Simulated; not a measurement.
# Br on the C site in SiC: how the atoms around it move

Br on the C site in SiC, a crystal with space group F4̄3m: charge state −1, in a supercell of 54 atoms whose total spin moment was set to 2 μB. The atoms were relaxed with r²SCAN.

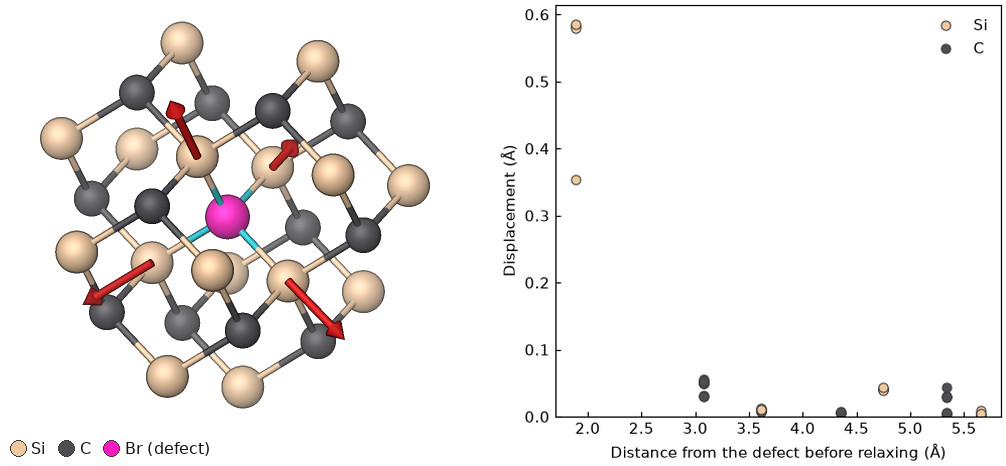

Left: the surroundings of the defect before relaxing, with arrows 3 times as long as the displacements. Right: how far each other atom moves.

The nearest neighbours of the Br atom are four Si. Their distance from it grows from 1.89 to 2.41 Å on average. They don't all do so alike: afterwards they lie between 2.29 and 2.45 Å away. The largest displacement of another atom is 0.59 Å; beyond 4.6 Å, half the shortest distance between a defect and its periodic image, no atom moves by more than 0.05 Å.

Run time: 9.8 min on 4 threads of Intel Xeon Platinum 8375C at 2.90GHz (Ice Lake), shared host (relaxation of atoms, r2SCAN, spin-polarised, Si27C26Br, 54 atoms, charge -1, k-mesh 2×2×2, cutoff 500 eV).
